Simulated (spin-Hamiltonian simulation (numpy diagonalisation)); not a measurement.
# EPR spectrum of a carbon triplet

This powder spectrum is simulated, not measured: a spin Hamiltonian for a carbon centre with spin 1 with chosen parameters was diagonalised for many field directions at 9.6 GHz.

| parameter | value |
| --- | --- |
| electron spin S | 1 |
| g along x, y, z | 2.0033, 2.0033, 2.0033 |
| D, E (MHz) | 110, 11.0 |
| A(¹³C) along x, y, z (MHz) | 78.6, 78.6, 105 |
| isotopes | natural (1.1 % ¹³C) |
| neighbouring atoms | 1 × Li, 24.2 MHz (isotropic) and a dipolar part of 0.800 MHz to ⁷Li |
| microwave frequency (GHz) | 9.6 |
| line width, peak to peak (mT) | 1.5 |

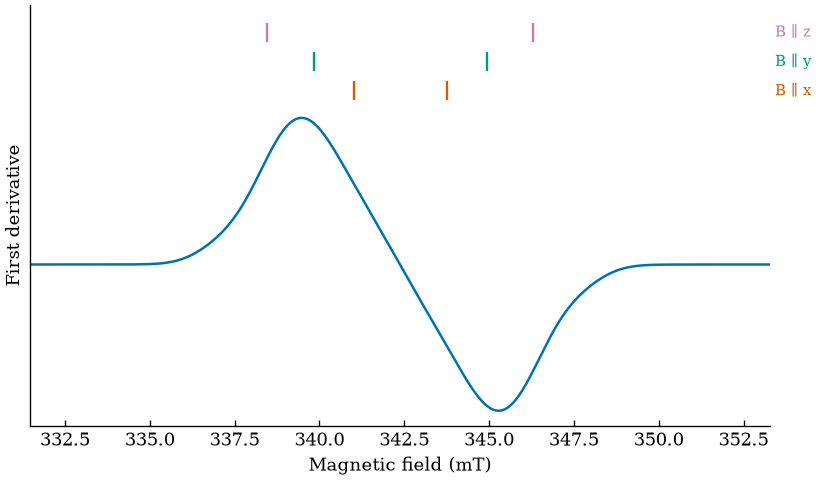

The marks above the curve show where single crystallites absorb with the field along the named axis, hyperfine splitting left out, without the splitting by neighbouring nuclei. Only 1.1 % of C atoms are ¹³C, so its hyperfine splitting of 2.8 to 3.7 mT leaves no more than faint satellites. Zero-field splitting gives two transitions instead of one. With the field along z they lie 338.5 to 346.3 mT, 7.8 mT apart; for this axis the step is 2|D|/(g μ_B), so |D| = 110 MHz.
